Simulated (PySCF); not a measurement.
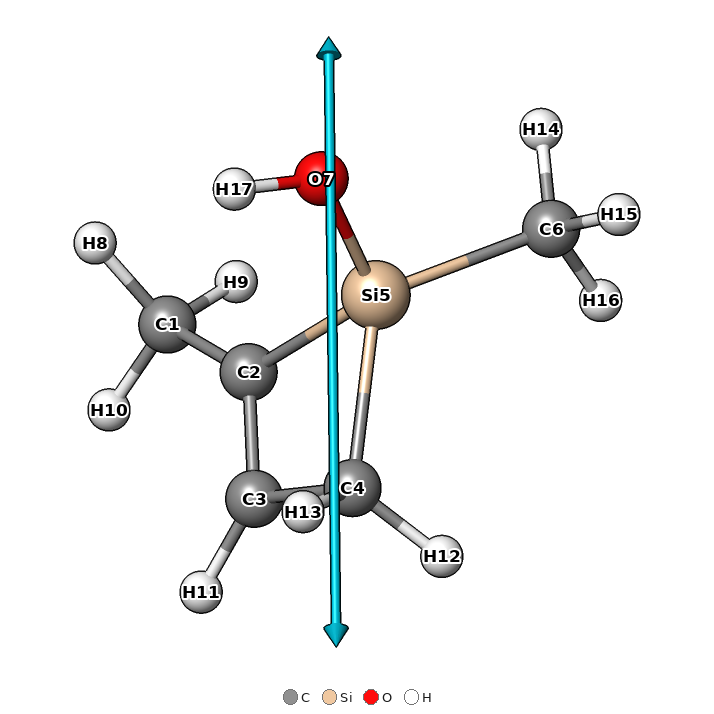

The double arrow shows the direction of the transition dipole to excited singlet state 4 (its length means nothing). Computed geometry: GFN2-xTB optimisation. No frequency run is at hand to confirm it as a minimum. Level of theory: TDDFT PBE0/def2-SVPD, vertical, gas phase, core orbitals frozen in the response (PySCF 2.14.0).

Question: How is the transition polarised?

Answer: Nearly parallel to the C2–C3 bond.

Question: Where does the transition lie, and how strong is it?

Answer: 6.65 eV (187 nm), oscillator strength 0.062, mainly HOMO → LUMO+1 (weight 0.57); transition dipole 1.57 D.

The geometry is semi-empirical. Around Si such bond lengths and angles can be off by a tenth of an ångström or more and by several degrees, and values that hang on the shape move with them.

The TDDFT PBE0/def2-SVPD run behind this (17 atoms in its input) took 76 s (wall time) on one thread (processor not recorded).
